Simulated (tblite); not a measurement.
## Frequency calculation, with input and output: C2HF3O2

- system: C2HF3O2, SMILES O=C(O)C(F)(F)F
- method: GFN2-xTB harmonic vibrations, gas phase (tblite 0.8.0)

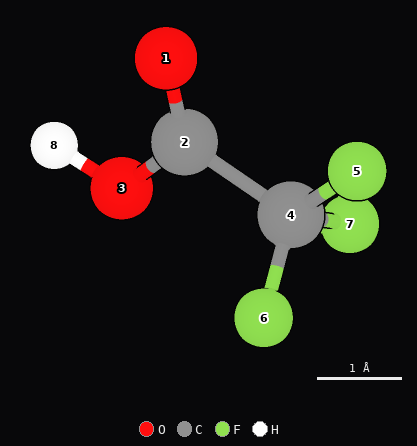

The structure as given in the input (ball-and-stick view, seen at a tilt; atoms are numbered from 1 in the order of the input). Bond lengths as drawn: C–C 1.56 Å, C–F 1.33 to 1.34 Å, C–O 1.19 to 1.32 Å and H–O 0.97 Å.

Input
```
{"job": {"kind": "ir", "xc": "GFN2-xTB", "basis": "xTB"}, "charge": 0, "multiplicity": 1}
O      0.852346     1.286476    -0.867582
C      0.551482     0.325105    -0.233277
O      1.367062    -0.553357     0.311448
C     -0.923582    -0.077535     0.075321
F     -1.784533     0.786350    -0.453206
F     -1.202986    -1.288144    -0.418083
F     -1.143366    -0.119735     1.393211
H      2.301693    -0.340336     0.143038
```

The first line tells a small driver script what to run in tblite; the rest is the geometry in Å.

Run on 1 CPU thread, shared host.

Launch command:
```bash
OMP_NUM_THREADS=1 python <driver script> task.json out
```

Output
```
mode    cm-1     km/mol
  1      28.6      2.92
  2     183.8      2.56
  3     206.8      0.24
  4     360.7      4.04
  5     394.2      4.86
  6     447.8      5.16
  7     535.0     15.89
  8     613.4     97.02
  9     627.0    130.43
 10     725.7    103.66
 11     740.4     17.81
 12    1081.3    325.04
 13    1100.4    217.34
 14    1127.8    421.55
 15    1144.5     23.11
 16    1257.5     59.96
 17    1847.8    498.01
 18    3397.8     63.75
ZPE 94.628  H(298)-E 114.403  G(298)-E 13.445 kJ/mol  S 338.61 J/(mol K)
```

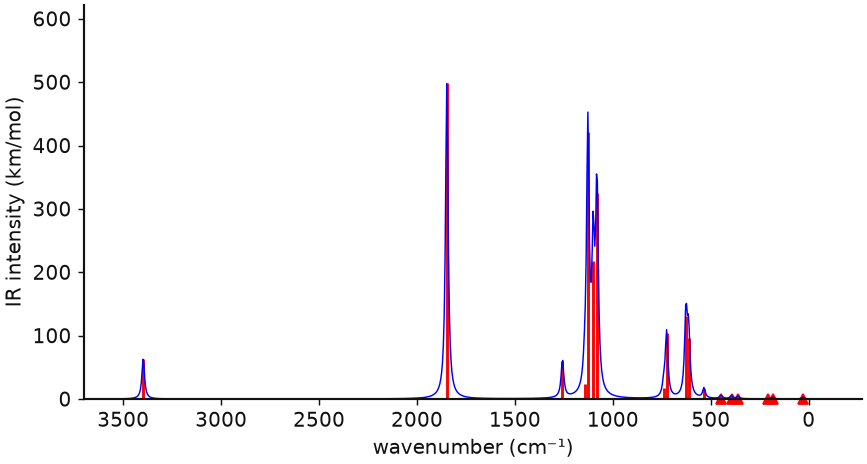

Harmonic infrared spectrum, unscaled: sticks (degenerate modes added up, dark ones marked on the axis) with a Lorentzian envelope of 16 cm⁻¹ full width, scaled to the tallest stick. 18 modes from 29 to 3398 cm⁻¹, none imaginary. The strongest line is at 1848 cm⁻¹ (498 km/mol).

Key numbers

```tsv
quantity	value
outcome	converged
total energy	−737.8361 eV
zero-point energy	22.6170 kcal/mol
peak memory	0.19 GiB
```

Cost: the GFN2-xTB harmonic vibrations run behind this (8 atoms in its input) needed 0.16 s on one thread of Arm Neoverse V1. The machine was shared, so the time is rough.
